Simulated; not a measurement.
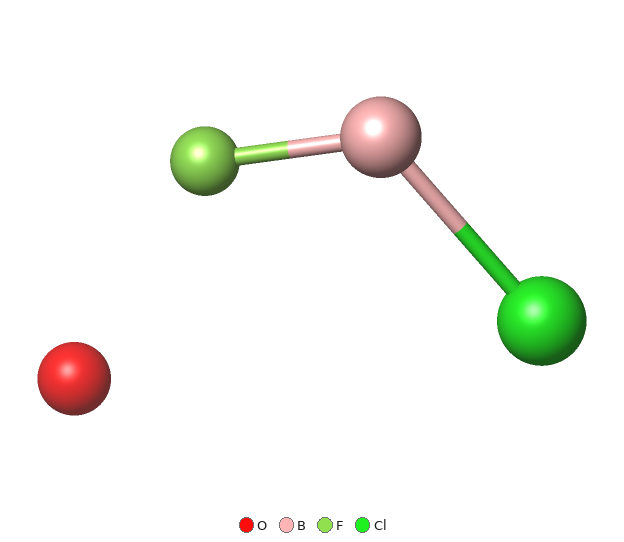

The picture shows a molecular structure as a ball-and-stick model.

The species has charge −1 and is a spin singlet. Computed geometry: PBE-D4/def2-SVPD optimisation. No frequency run is at hand to confirm it as a minimum.

### What is the molecular formula?

BClOF(-), 4 atoms: 1 boron, 1 chlorine, 1 oxygen and 1 fluorine. Judged by distances it falls into 2 fragments: O, BClF.

### Give the symmetry (Schoenflies symbol).

Cs.

### How many atoms are distinct by symmetry?

4: 1 O, 1 B, 1 F, 1 Cl.

### How many bonds of each kind are drawn?

1 B–F, 1 B–Cl. Sticks follow a distance rule.

The calculation behind this (4 atoms in its input) took 9 s on 2 threads of AMD EPYC 9R45. The host was shared, and the program was a development build.
